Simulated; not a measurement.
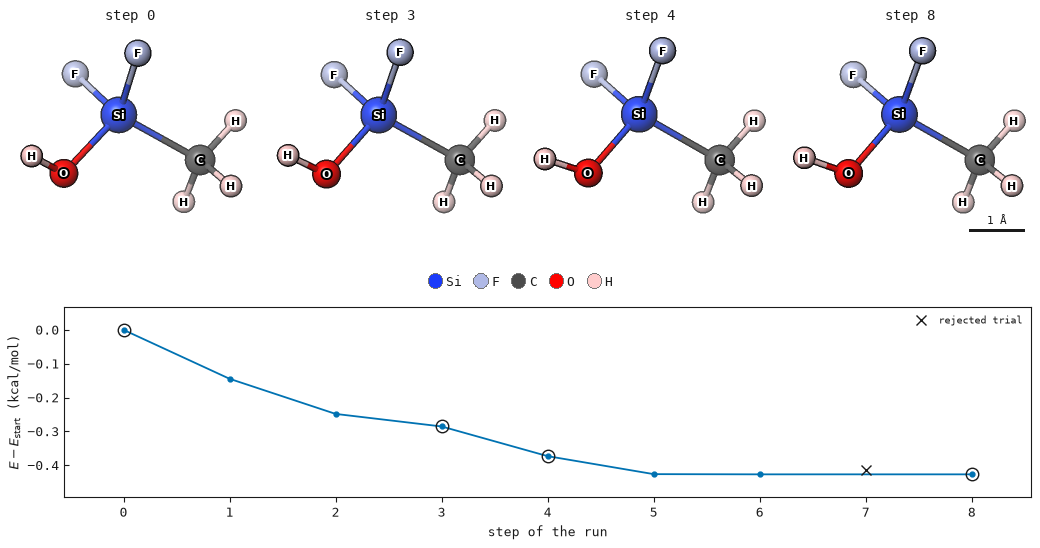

Frames of a relaxation of CH4F2OSi, marked on the history of the run. The picture is a ball-and-stick view, seen at a tilt.

It is one of the separated products of a reaction.

Method: RKS PBE0-D4/def2-TZVP. Set-up: force threshold 0.005 eV/Å; at most 200 steps.

### Describe the path.

The atom that moves furthest after the best rigid fit is an H atom (0.21 Å). Largest moves by element: H 0.21 Å, O 0.13 Å, F 0.10 Å, Si 0.05 Å, C 0.01 Å. Among the contacts that change: O–Si 1.634 → 1.621 Å, C–Si 1.825 → 1.831 Å. Bond angles that change, for instance: F–Si–O 107.9° → 110.0°. Among other motions, groups turn about O–Si by about 25°. The energy falls by 0.43 kcal/mol in 7 accepted moves (8 points after the start). The largest force component goes from 0.67 to 0.0025 eV/Å. The line search rejected the trial step at point 7 of the run, counted from 0. The forces were under the threshold at step 6 (counted from 0), but the run went on from there. The run took about 12 s of wall time on a shared GPU. From step 0 to 3: an H atom moves most (0.11 Å), energy −0.29 kcal/mol. From step 3 to 4: an H atom moves most (0.10 Å), energy −0.09 kcal/mol. From step 4 to 8: an H atom moves most (0.03 Å), energy −0.05 kcal/mol.

Hardware used: one NVIDIA H100 GPU, with 4 threads of AMD EPYC 7R13. The host and GPU were shared with other jobs. The program was a development build.
